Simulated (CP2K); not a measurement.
# KBr (SMILES [K][Br]): PM6

What is the vertical singlet–triplet gap of KBr at PM6? 

Program for the calculation: CP2K 2026.2.

13 further runs of the same task are left out: 9 that didn't finish, 4 set aside as unsound or not needed.

## (1) The molecule

KBr: 2 atoms, total charge 0, spin state singlet. As SMILES, `[K][Br]`. The shape is that of a PBE0-D4/def2-TZVP optimisation.

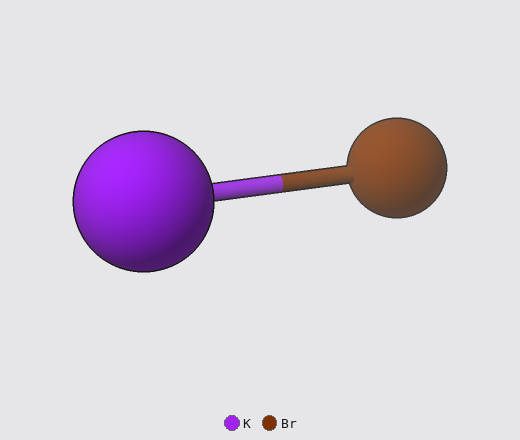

Viewed from a chosen angle; potassium purple, bromine brown.

## (2) A single-point energy at PM6

Input file gas.inp:

```
&GLOBAL
    PROJECT gas
    RUN_TYPE ENERGY
    PRINT_LEVEL MEDIUM
&END GLOBAL

&FORCE_EVAL
    METHOD QS
    &DFT
        CHARGE 0
        MULTIPLICITY 1
        ! Quickstep
        &QS
            METHOD PM6
            EPS_DEFAULT 1.0E-10
            &SE
                &COULOMB
                    CUTOFF [angstrom] 50
                    RC_RANGE [angstrom] 0
                &END COULOMB
                &EXCHANGE
                    CUTOFF [angstrom] 50
                    RC_RANGE [angstrom] 0
                &END EXCHANGE
            &END SE
        &END QS
        &POISSON
            PERIODIC NONE
            POISSON_SOLVER ANALYTIC
        &END POISSON
        ! SCF settings
        &SCF
            SCF_GUESS ATOMIC
            EPS_SCF 1.0E-07
            MAX_SCF 80
            &DIAGONALIZATION
                ALGORITHM STANDARD
            &END DIAGONALIZATION
            &MIXING
                METHOD DIRECT_P_MIXING
                ALPHA 0.4
            &END MIXING
        &END SCF
        &PRINT
            &MOMENTS
                PERIODIC F
                REFERENCE COM
                MAX_MOMENT 1
            &END MOMENTS
            &MO ON
                ENERGIES T
                OCCUPATION_NUMBERS T
                NDIGITS 6
                &EACH
                    QS_SCF 0
                &END EACH
                ADD_LAST NUMERIC
            &END MO
            &HIRSHFELD OFF
            &END HIRSHFELD
        &END PRINT
    &END DFT
    &SUBSYS
        ! vacuum box
        &CELL
            ABC [angstrom] 14.4 12.9 13.2
            PERIODIC NONE
        &END CELL
        &COORD
            SCALED T
            K    0.58418403   0.46669767   0.54631439
            Br   0.41581597   0.53330233   0.45368561
        &END COORD
    &END SUBSYS
&END FORCE_EVAL
```

On the command line:

```console
$ OMP_NUM_THREADS=1 cp2k.psmp -i gas.inp > gas.out 2>&1
```

Standard output:

```text
CP2K| version string:                                       CP2K version 2026.2
[...]
 GLOBAL| Method name                                                        CP2K
[...]
 GLOBAL| Run type                                                         ENERGY
[...]
                             - Atoms:                                          2
[...]
                             - Spherical basis functions:                     13
[...]
 Number of electrons:                                                          8
[...]
     1 P_Mix/Diag. 0.40E+00    0.0     0.24964336        -7.9450061706 -7.95E+00
[...]
    19 DIIS/Diag.  0.22E-07    0.0     0.00000004        -8.6259488793 -2.84E-14
  *** SCF run converged in    19 steps ***
  Core-core repulsion energy [eV]:                             25.25054102545587
  Core Hamiltonian energy [eV]:                              -385.72144359388807
  Two-electron integral energy [eV]:                          251.49379297125577
  Electronic energy [eV]:                                    -259.97454710826020
  Total energy [eV]:                                         -234.72400608280432
  Atomic reference energy [eV]:                               232.85043009470448
  Heat of formation [kcal/mol]:                               -43.20569211345321
[...]
 SE_DIPOLE| Moment [Debye]         -8.77477991       3.10962743      -4.42521023
 SE_DIPOLE| Derivative [a.u.]       0.00000000       0.00000000       0.00000000
 ENERGY| Total FORCE_EVAL ( QS ) energy [hartree]             -8.625948879341911
[...]
```

It took 0.28 s on 1 thread of Arm Neoverse V1, shared host.

## (3) The triplet, same level

Input file qs.inp:

```
&GLOBAL
  PROJECT_NAME qs
  RUN_TYPE ENERGY
  PRINT_LEVEL MEDIUM
&END GLOBAL
&FORCE_EVAL
  METHOD Quickstep
  &DFT
    CHARGE 0
    MULTIPLICITY 3
    UKS T
    &QS
      METHOD PM6
      EPS_DEFAULT 1.0E-10
      &SE
        &COULOMB
          CUTOFF [angstrom] 50
          RC_RANGE [angstrom] 0
        &END COULOMB
        &EXCHANGE
          CUTOFF [angstrom] 50
          RC_RANGE [angstrom] 0
        &END EXCHANGE
      &END SE
    &END QS
    &POISSON
      PERIODIC NONE
      POISSON_SOLVER ANALYTIC
    &END POISSON
    &SCF
      SCF_GUESS ATOMIC
      EPS_SCF 1.0E-07
      MAX_SCF 80
      &DIAGONALIZATION
        ALGORITHM STANDARD
      &END DIAGONALIZATION
      &MIXING
        METHOD DIRECT_P_MIXING
        ALPHA 0.4
      &END MIXING
    &END SCF
    &PRINT
      &MOMENTS
        PERIODIC F
        REFERENCE COM
        MAX_MOMENT 1
      &END MOMENTS
      &MO ON
        ENERGIES T
        OCCUPATION_NUMBERS T
        NDIGITS 6
        &EACH
          QS_SCF 0
        &END EACH
        ADD_LAST NUMERIC
      &END MO
      &HIRSHFELD OFF
      &END HIRSHFELD
    &END PRINT
  &END DFT
  &SUBSYS
    &CELL
      ABC [angstrom] 14.4 12.9 13.2
      PERIODIC NONE
    &END CELL
    &COORD
      SCALED T
      K    0.58418403   0.46669767   0.54631439
      Br   0.41581597   0.53330233   0.45368561
    &END COORD
  &END SUBSYS
&END FORCE_EVAL
```

On the command line:

```console
$ OMP_NUM_THREADS=1 cp2k.psmp -i qs.inp > qs.out 2>&1
```

Standard output:

```text
CP2K| version string:                                       CP2K version 2026.2
[...]
 GLOBAL| Method name                                                        CP2K
[...]
 GLOBAL| Run type                                                         ENERGY
[...]
                             - Atoms:                                          2
[...]
                             - Spherical basis functions:                     13
[...]
 Number of electrons:                                                          5
[...]
     1 P_Mix/Diag. 0.40E+00    0.0     0.87496538        -7.9450061706 -7.95E+00
[...]
    25 DIIS/Diag.  0.85E-09    0.0     0.00000004        -8.4837087497 -1.78E-15
  *** SCF run converged in    25 steps ***
  Core-core repulsion energy [eV]:                             25.25054102545587
  Core Hamiltonian energy [eV]:                              -345.69483384770973
  Two-electron integral energy [eV]:                          179.18167501561373
  Electronic energy [eV]:                                    -256.10399633990284
  Total energy [eV]:                                         -230.85345531444699
  Atomic reference energy [eV]:                               232.85043009470448
  Heat of formation [kcal/mol]:                                46.05133608786273
[...]
 SE_DIPOLE| Moment [Debye]          0.91965586      -0.32590984       0.46379175
 SE_DIPOLE| Derivative [a.u.]       0.00000000       0.00000000       0.00000000
 ENERGY| Total FORCE_EVAL ( QS ) energy [hartree]             -8.483708749668212
[...]
```

It took 0.3 s on 1 thread of Arm Neoverse V1, shared host.

## (4) Results

At PM6:

```
                                        quantity           value
                           singlet: total energy     -8.62595 Eh
                          singlet: dipole moment         10.31 D
                            singlet: HOMO energy        -7.96 eV
                      singlet: heat of formation  -43.2 kcal/mol
                           triplet: total energy     -8.48371 Eh
                          triplet: dipole moment          1.08 D
     triplet: HOMO energy (highest over α and β)        -3.74 eV
                      triplet: heat of formation   46.1 kcal/mol
vertical energy of the triplet above the singlet        3.871 eV
```

What this shows: At this shape the triplet lies 3.87 eV (373 kJ/mol) above the singlet.
